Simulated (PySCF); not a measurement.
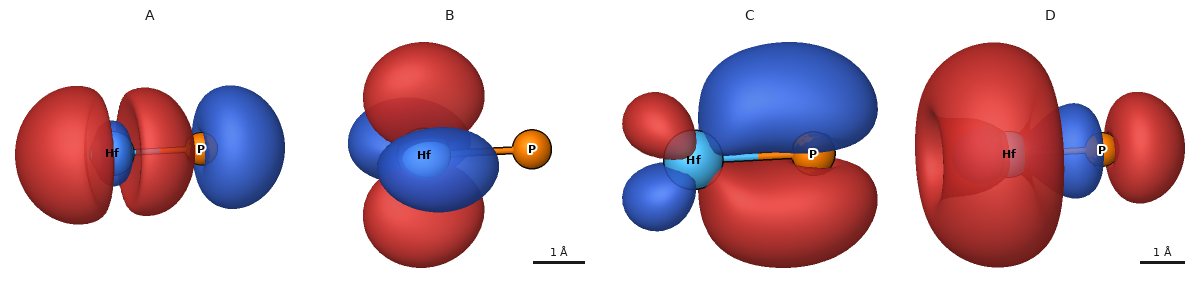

*HfP (doublet). Four frontier β-spin orbitals, each drawn at the value that holds 80 % of its norm (red and blue are the two phases), in no order; of a degenerate pair one member is drawn.*

Core potentials replace the inner electrons of Hf.

These are results of PySCF, PBE0/def2-TZVPP, non-relativistic Hamiltonian with scalar-relativistic core potentials where named, at a bond length of 2.195 Å, not measurements.

Label each orbital by symmetry, say whether it is occupied, and order them by energy.

Orbital A: σ, occupied in this spin, −6.10 eV; shared between the atoms (Hf 50 %, P 50 %).
Orbital C: π, occupied in this spin, −5.86 eV; bonding, with no node between the atoms.
Orbital D: σ, empty in this spin, −3.05 eV; mainly on Hf (85 %).
Orbital B: δ, empty in this spin, −1.76 eV; almost wholly on Hf.
